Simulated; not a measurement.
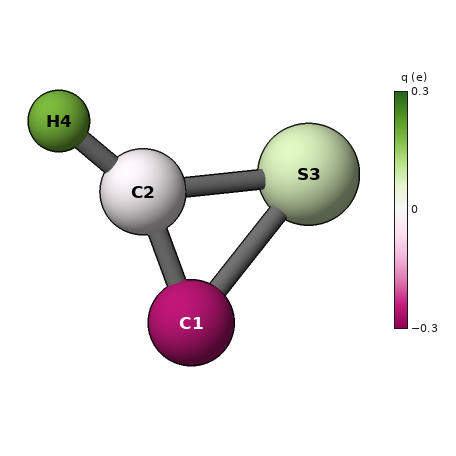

Atoms are coloured by their Mulliken charges. State: neutral, doublet. Computed geometry: PBE0-D4/def2-TZVP optimisation. No frequency run is at hand to confirm it as a minimum. Level of theory: UKS PBE0-D4/def2-TZVP.

Give the Mulliken charges atom by atom.

| atom | value (e) |
| --- | --- |
| C1 | −0.25 |
| C2 | −0.01 |
| S3 | 0.08 |
| H4 | 0.19 |

Mulliken values depend strongly on the basis set and can even reverse the polarity of a bond.

The PBE0-D4/def2-TZVP run behind this (4 atoms in its input) took 12 s (wall time) on 2 threads of Arm Neoverse V1. The host was shared, so the time is rough. The program was a development build.
